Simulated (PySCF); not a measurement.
**Run report: CF₂ (charge +1), geometry relaxation**

- system: CF₂, charge +1, multiplicity 2
- method: B3LYP/6-31G*, UKS (PySCF 2.14.0)

The atoms were displaced at random from an optimised geometry. The geometry is that of the parent species in another charge or spin state. Figures and captions count atoms from 1; the log counts them from 0 in places.

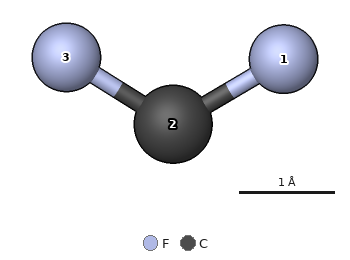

Fig. 1: The input geometry (ball-and-stick view, seen at a tilt; atoms are numbered from 1 in the order of the input).

Summary

```csv
quantity,value
outcome,converged
total energy,−237.281976 hartree
basis functions,42
⟨S²⟩,0.753
zero-point energy,0.008394 hartree
"wavenumbers, lowest and highest",631 and 1691 cm⁻¹
hardware,"1 thread of Arm Neoverse V1, 24 GiB of memory available, shared host"
wall time,71 s
peak memory,0.79 GiB
```

Remarks

The record of the run, not the program, notes: dipole of an ion depends on the origin.

Input file (calc.py)
```python
import numpy
from pyscf import gto, dft, symm
from pyscf.hessian import thermo
from pyscf.geomopt.geometric_solver import kernel as optimise

mol = gto.M(
    atom=[
    ('F', (0.407838, 1.027538, 0.333194)),
    ('C', (0.316288, -0.315661, 0.151548)),
    ('F', (-0.764428, -0.757096, -0.485830)),
],
    charge=1,
    max_memory=1860,
    spin=1,
    basis='6-31g*',
    verbose=3,
)

calc0 = dft.UKS(mol)
calc0.xc = 'b3lyp'
calc0.conv_tol = 1e-10
calc0.grids.level = 4
calc0 = calc0.newton()
converged, mol_eq = optimise(calc0, maxsteps=80)
print('converged:', converged)
print(mol_eq.tostring())

calc0.reset(mol_eq)
mol = mol_eq
calc0.kernel()
e_final = calc0.e_tot
print('E = %.10f Eh' % e_final)
hess = calc0.Hessian().kernel()
modes = thermo.harmonic_analysis(mol, hess)
print('frequencies (1/cm)', numpy.round(modes['freq_wavenumber'], 1))
symm.geom.TOLERANCE = 1e-3  # for the symmetry number
th = thermo.thermo(calc0, modes['freq_au'], 298.15, 101325)
thermo.dump_thermo(mol, th)
```

Run as:
```bash
OMP_NUM_THREADS=1 python calc.py
```

Output
```
#|     Arguments passed to driver run_optimizer():      |#
customengine              <pyscf.geomopt.geometric_solver.PySCFEngine object>
maxiter                   80
----------------------------------------------------------
Custom engine selected.
Bonds will be generated from interatomic distances less than 1.20 times sum of covalent radii
9 internal coordinates being used (instead of 9 Cartesians)
Internal coordinate system (atoms numbered from 1):
Distance 1-2
Distance 2-3
Angle 1-2-3
Translation-X 1-3
Translation-Y 1-3
Translation-Z 1-3
Rotation-A 1-3
Rotation-B 1-3
Rotation-C 1-3
<class 'geometric.internal.Distance'> : 2
<class 'geometric.internal.Angle'> : 1
<class 'geometric.internal.TranslationX'> : 1
<class 'geometric.internal.TranslationY'> : 1
<class 'geometric.internal.TranslationZ'> : 1
<class 'geometric.internal.RotationA'> : 1
<class 'geometric.internal.RotationB'> : 1
<class 'geometric.internal.RotationC'> : 1
> ===== Optimization Info: ====
> Job type: Energy minimization
> Maximum number of optimization cycles: 80
> Initial / maximum trust radius (Angstrom): 0.100 / 0.300
> Convergence Criteria:
> Will converge when all 5 criteria are reached:
>  |Delta-E| < 1.00e-06
>  RMS-Grad  < 3.00e-04
>  Max-Grad  < 4.50e-04
>  RMS-Disp  < 1.20e-03
>  Max-Disp  < 1.80e-03
> === End Optimization Info ===

Geometry optimization cycle 1
Cartesian coordinates (Angstrom)
 Atom        New coordinates             dX        dY        dZ
   F   0.407838   1.027538   0.333194    0.000000  0.000000  0.000000
   C   0.316288  -0.315661   0.151548    0.000000  0.000000  0.000000
   F  -0.764428  -0.757096  -0.485830    0.000000  0.000000  0.000000

WARN: Mole.unit (angstrom) is changed to Bohr

WARN: HOMO -0.264142137768571 >= LUMO -0.264142137768571

converged SCF energy = -237.25313272565  <S^2> = 0.75418875  2S+1 = 2.0041844
--------------- SecondOrderUKS_Scanner gradients ---------------
         x                y                z
0 F    -0.0007903054     0.1118045438     0.0104964017
1 C     0.0863797434    -0.0872998218     0.0389609086
2 F    -0.0855816056    -0.0245120255    -0.0494508820
----------------------------------------------
cycle 1: E = -237.253132726  dE = -237.253  norm(grad) = 0.198953
Step    0 : Gradient = 1.149e-01/1.288e-01 (rms/max) Energy = -237.2531327256
Hessian Eigenvalues: 5.00000e-02 5.00000e-02 5.00000e-02 ... 2.50000e-01 5.32490e-01 5.94912e-01

Geometry optimization cycle 2
Cartesian coordinates (Angstrom)
 Atom        New coordinates             dX        dY        dZ
   F   0.404031   0.958784   0.324356   -0.003807 -0.068754 -0.008838
   C   0.270098  -0.266148   0.130965   -0.046190  0.049513 -0.020583
   F  -0.714680  -0.737623  -0.456612    0.049748  0.019473  0.029218
converged SCF energy = -237.281188704805  <S^2> = 0.75272173  2S+1 = 2.0027199
--------------- SecondOrderUKS_Scanner gradients ---------------
         x                y                z
0 F    -0.0016715166     0.0227257428     0.0013082521
1 C     0.0153211366    -0.0213495755     0.0063373739
2 F    -0.0136489282    -0.0013646539    -0.0076448118
----------------------------------------------
cycle 2: E = -237.281188705  dE = -0.028056  norm(grad) = 0.0387075
Step    1 : Displace = 6.717e-02/7.065e-02 (rms/max) Trust = 1.000e-01 (=) Grad = 2.235e-02/2.703e-02 (rms/max) E (change) = -237.2811887048 (-2.806e-02) Quality = 1.300
Hessian Eigenvalues: 5.00000e-02 5.00000e-02 5.00000e-02 ... 2.35266e-01 4.63539e-01 5.86201e-01

Geometry optimization cycle 3
Cartesian coordinates (Angstrom)
 Atom        New coordinates             dX        dY        dZ
   F   0.411436   0.944990   0.326897    0.007405 -0.013794  0.002541
   C   0.252780  -0.246429   0.123377   -0.017318  0.019719 -0.007587
   F  -0.704795  -0.743999  -0.451600    0.009885 -0.006376  0.005013
converged SCF energy = -237.281780863628  <S^2> = 0.75247621  2S+1 = 2.0024747
--------------- SecondOrderUKS_Scanner gradients ---------------
         x                y                z
0 F    -0.0003898453    -0.0132792190    -0.0015043822
1 C    -0.0071656217     0.0110762098    -0.0028576506
2 F     0.0075581521     0.0022117518     0.0043561612
----------------------------------------------
cycle 3: E = -237.281780864  dE = -0.000592159  norm(grad) = 0.0210224
Step    2 : Displace = 1.967e-02/2.742e-02 (rms/max) Trust = 1.414e-01 (+) Grad = 1.214e-02/1.350e-02 (rms/max) E (change) = -237.2817808636 (-5.922e-04) Quality = 0.518
Hessian Eigenvalues: 4.99997e-02 5.00000e-02 5.00000e-02 ... 2.48875e-01 5.70154e-01 6.85619e-01

Geometry optimization cycle 4
Cartesian coordinates (Angstrom)
 Atom        New coordinates             dX        dY        dZ
   F   0.410909   0.951056   0.327097   -0.000526  0.006066  0.000200
   C   0.257249  -0.252175   0.125325    0.004469 -0.005746  0.001948
   F  -0.708792  -0.744473  -0.453623   -0.003997 -0.000473 -0.002023
converged SCF energy = -237.281974492812  <S^2> = 0.75256136  2S+1 = 2.0025597
--------------- SecondOrderUKS_Scanner gradients ---------------
         x                y                z
0 F     0.0003694191     0.0012568487     0.0003320742
1 C     0.0001090983    -0.0007427695    -0.0000122235
2 F    -0.0004769844    -0.0005034025    -0.0003245554
----------------------------------------------
cycle 4: E = -237.281974493  dE = -0.000193629  norm(grad) = 0.00172523
Step    3 : Displace = 6.168e-03/7.500e-03 (rms/max) Trust = 1.414e-01 (=) Grad = 9.961e-04/1.351e-03 (rms/max) E (change) = -237.2819744928 (-1.936e-04) Quality = 0.922
Hessian Eigenvalues: 4.99982e-02 5.00000e-02 5.00000e-02 ... 2.39235e-01 5.74921e-01 7.54919e-01

Geometry optimization cycle 5
Cartesian coordinates (Angstrom)
 Atom        New coordinates             dX        dY        dZ
   F   0.410098   0.950064   0.326381   -0.000812 -0.000992 -0.000715
   C   0.257759  -0.252507   0.125635    0.000510 -0.000332  0.000310
   F  -0.708538  -0.743473  -0.453073    0.000254  0.000999  0.000549
converged SCF energy = -237.2819761981  <S^2> = 0.75255546  2S+1 = 2.0025538
--------------- SecondOrderUKS_Scanner gradients ---------------
         x                y                z
0 F    -0.0001240367    -0.0000594443    -0.0000674713
1 C     0.0001002759    -0.0000875011     0.0000467909
2 F     0.0000251213     0.0001577599     0.0000160190
----------------------------------------------
cycle 5: E = -237.281976198  dE = -1.70529e-06  norm(grad) = 0.00026296
Step    4 : Displace = 1.133e-03/1.391e-03 (rms/max) Trust = 2.000e-01 (+) Grad = 1.518e-04/1.605e-04 (rms/max) E (change) = -237.2819761981 (-1.705e-06) Quality = 0.789
Hessian Eigenvalues: 4.97832e-02 5.00000e-02 5.00000e-02 ... 2.92944e-01 5.68562e-01 7.56247e-01

Geometry optimization cycle 6
Cartesian coordinates (Angstrom)
 Atom        New coordinates             dX        dY        dZ
   F   0.410419   0.950117   0.326410    0.000322  0.000053  0.000029
   C   0.257519  -0.252383   0.125569   -0.000241  0.000123 -0.000066
   F  -0.708656  -0.743945  -0.452908   -0.000118 -0.000472  0.000165
converged SCF energy = -237.281976334905  <S^2> = 0.75255535  2S+1 = 2.0025537
--------------- SecondOrderUKS_Scanner gradients ---------------
         x                y                z
0 F     0.0000013856    -0.0000206065     0.0000052608
1 C    -0.0000119954     0.0000303209    -0.0000034722
2 F     0.0000119834     0.0000010624    -0.0000066198
----------------------------------------------
cycle 6: E = -237.281976335  dE = -1.36805e-07  norm(grad) = 4.14497e-05
```

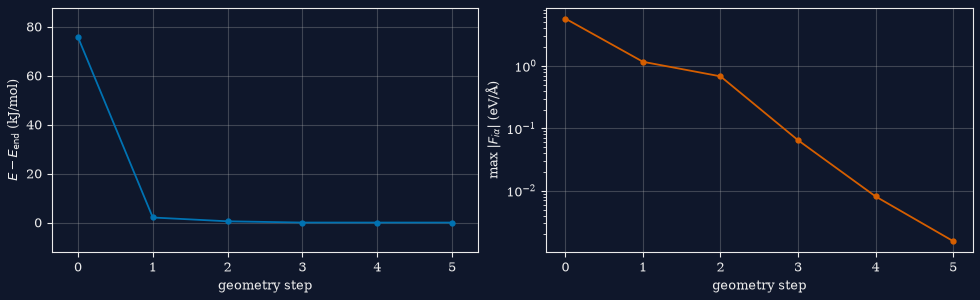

Fig. 2: Progress of the relaxation, step by step (steps are counted from 0).

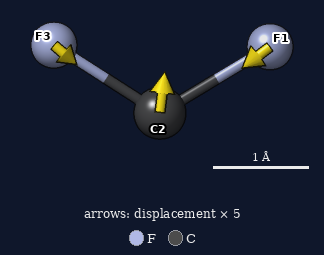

Fig. 3: The starting structure with the displacements as yellow arrows, magnified 5 times (ball-and-stick view, seen at a tilt). The two geometries are laid on each other by the best rigid fit. After 5 geometry steps the energy has fallen by 75.7 kJ/mol. The largest force component goes from 5.7 to 0.0016 eV/Å. The atom that moves furthest after the best rigid fit is C2 (0.090 Å). Largest moves by element: C 0.090 Å, F 0.077 Å. Distances before and after: F1–C2 1.359 → 1.229 Å, C2–F3 1.330 → 1.229 Å. Among the angles that change: F1–C2–F3 116.6° → 124.5°. (Atoms are counted from 1 in the order of the input.)

```
Step    5 : Displace = 3.372e-04/3.396e-04 (rms/max) Trust = 2.828e-01 (+) Grad = 2.393e-05/3.279e-05 (rms/max) E (change) = -237.2819763349 (-1.368e-07) Quality = 0.918
Hessian Eigenvalues: 4.97832e-02 5.00000e-02 5.00000e-02 ... 2.92944e-01 5.68562e-01 7.56247e-01
Converged! =D

converged: True
F           0.41041943        0.95011736        0.32640973
C           0.25751876       -0.25238326        0.12556908
F          -0.70865647       -0.74394501       -0.45290842

WARN: HOMO -0.226711946780246 >= LUMO -0.226711946780245

converged SCF energy = -237.281976334903  <S^2> = 0.75255531  2S+1 = 2.0025537
E = -237.2819763349 Eh
frequencies (1/cm) [ 630.7 1363.2 1690.7]
temperature 298.1500 [K]
pressure 101325.00 [Pa]
Rotational constants [GHz] 169.15964 11.24899 10.54758
Symmetry number 2
Zero-point energy (ZPE) 0.00839 [Eh]   22038.643 [J/mol]
                           tot       elec      trans        rot        vib
Entropy [J/mol/K]       244.296      5.763    157.537     79.213      1.782
Cv [J/mol/K]             29.652      0.000     12.472     12.472      4.708
Cp [J/mol/K]             37.966      0.000     20.786     12.472      4.708
Internal energy [J/mol]                      3718.434   3718.434  22444.808
Internal energy [Eh]   -237.27060  -237.28198
Enthalpy [J/mol]                             6197.391   3718.434  22444.808
Enthalpy [Eh]          -237.26965
Gibbs free energy [J/mol]                  -40772.357 -19899.006  21913.394
Gibbs free energy [Eh] -237.29739
```

Trajectory as extended XYZ (Å, eV, eV/Å), 6 frames, from step=0 to step=5
```
3
Properties=species:S:1:pos:R:3:forces:R:3 step=0 energy=-6455.98663
F     0.4078    1.0275    0.3332    0.0406  -5.7492  -0.5397
C     0.3163   -0.3157    0.1515   -4.4418   4.4891  -2.0034
F    -0.7644   -0.7571   -0.4858    4.4008   1.2605   2.5429
3
Properties=species:S:1:pos:R:3:forces:R:3 step=1 energy=-6456.75007
F     0.4040    0.9588    0.3244    0.0860  -1.1686  -0.0673
C     0.2701   -0.2661    0.1310   -0.7878   1.0978  -0.3259
F    -0.7147   -0.7376   -0.4566    0.7019   0.0702   0.3931
3
Properties=species:S:1:pos:R:3:forces:R:3 step=2 energy=-6456.76619
F     0.4114    0.9450    0.3269    0.0200   0.6828   0.0774
C     0.2528   -0.2464    0.1234    0.3685  -0.5696   0.1469
F    -0.7048   -0.7440   -0.4516   -0.3887  -0.1137  -0.2240
3
Properties=species:S:1:pos:R:3:forces:R:3 step=3 energy=-6456.77146
F     0.4109    0.9511    0.3271   -0.0190  -0.0646  -0.0171
C     0.2572   -0.2522    0.1253   -0.0056   0.0382   0.0006
F    -0.7088   -0.7445   -0.4536    0.0245   0.0259   0.0167
3
Properties=species:S:1:pos:R:3:forces:R:3 step=4 energy=-6456.77150
F     0.4101    0.9501    0.3264    0.0064   0.0031   0.0035
C     0.2578   -0.2525    0.1256   -0.0052   0.0045  -0.0024
F    -0.7085   -0.7435   -0.4531   -0.0013  -0.0081  -0.0008
3
Properties=species:S:1:pos:R:3:forces:R:3 step=5 energy=-6456.77151
F     0.4104    0.9501    0.3264   -0.0001   0.0011  -0.0003
C     0.2575   -0.2524    0.1256    0.0006  -0.0016   0.0002
F    -0.7087   -0.7439   -0.4529   -0.0006  -0.0001   0.0003
```

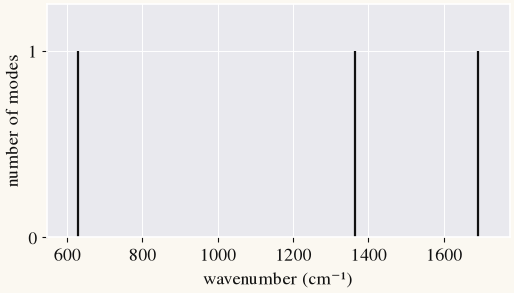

Fig. 4: Harmonic vibrational wavenumbers from the force constants; neighbouring modes closer than 5 cm⁻¹ are counted in one stick. 3 modes from 631 to 1691 cm⁻¹, none imaginary.
